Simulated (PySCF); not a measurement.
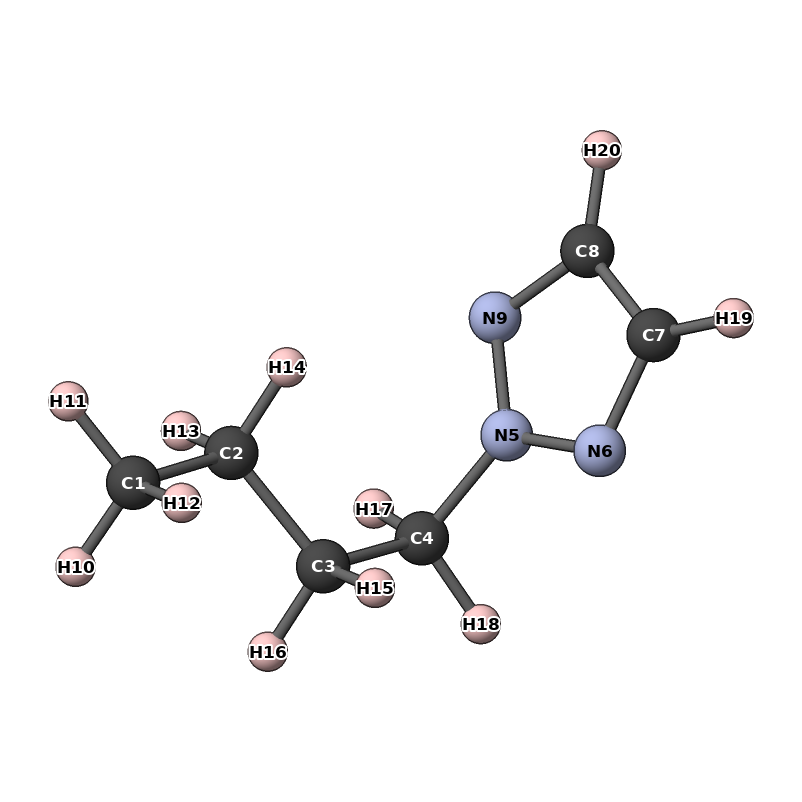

The questions are on Hirshfeld charges. The computed structure is the end point of a GFN2-xTB optimisation. No frequency run is at hand to confirm it as a minimum. Method: PBE0/pcSseg-1, gas phase (PySCF 2.14.0).

Question: Which atom carries the highest charge (most positive or least negative)?

Answer: N5 (0.10 e).

Question: And the lowest?

Answer: N6, N9 (−0.13 e).

Give the Hirshfeld charges atom by atom.

```tsv
atom	value (e)
C1	−0.12
C2	−0.07
C3	−0.07
C4	−0.01
N5	0.10
N6	−0.13
C7	−0.04
C8	−0.04
N9	−0.13
H10	0.04
H11	0.04
H12	0.04
H13	0.04
H14	0.03
H15	0.04
H16	0.04
H17	0.05
H18	0.05
H19	0.06
H20	0.06
```

Run time: the PBE0/pcSseg-1 NMR shielding run behind this (20 atoms in its input) took 96 s (wall time) on one thread (processor not recorded).
